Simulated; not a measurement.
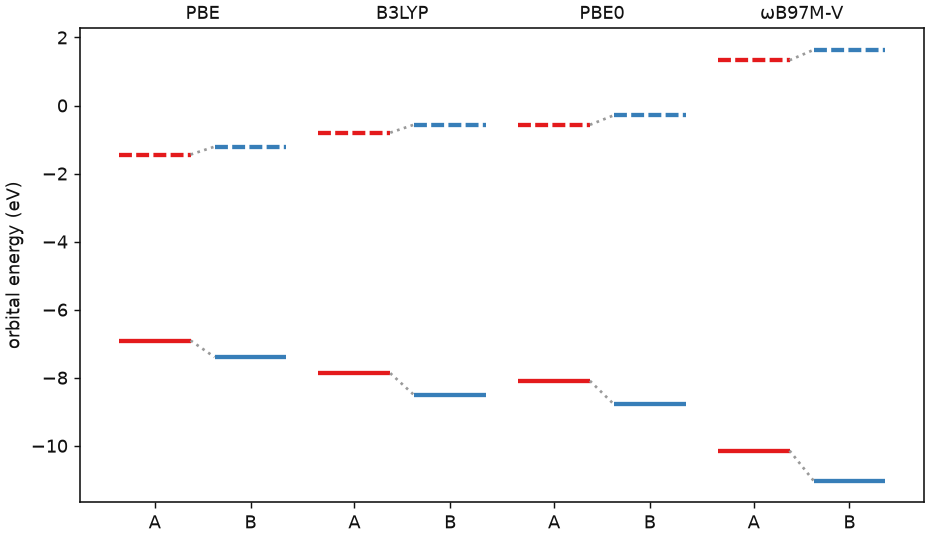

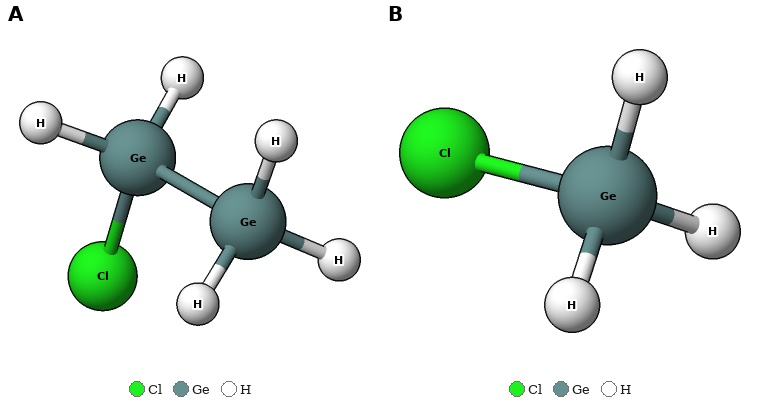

One change: A, Ge₂H₅Cl (SMILES [Cl][GeH2][GeH3]), becomes B, GeH₃Cl (SMILES [Cl][GeH3]). GeH₃ on Ge is replaced by H. HOMO (solid) and LUMO (dashed) computed in def2-TZVPP at PBE0-D4/def2-TZVP geometries, both minima by their frequencies, gas phase. Empty levels above zero depend strongly on the basis.

What does the change do to HOMO and LUMO?

Answer. PBE: the HOMO falls by 0.49 eV, the LUMO rises by 0.23 eV, and the separation goes from 5.47 to 6.18 eV. B3LYP: the HOMO falls by 0.65 eV, the LUMO rises by 0.24 eV, and the separation goes from 7.07 to 7.95 eV. PBE0: the HOMO falls by 0.69 eV, the LUMO rises by 0.28 eV, and the separation goes from 7.52 to 8.49 eV. ωB97M-V: the HOMO falls by 0.88 eV, the LUMO rises by 0.30 eV, and the separation goes from 11.47 to 12.66 eV.

Do the functionals agree on the effect?

Answer. They agree on the direction for both levels; the HOMO shift lies between −0.88 and −0.49 eV and the LUMO shift between 0.23 and 0.30 eV, while the separations themselves differ by up to 6.5 eV between functionals.
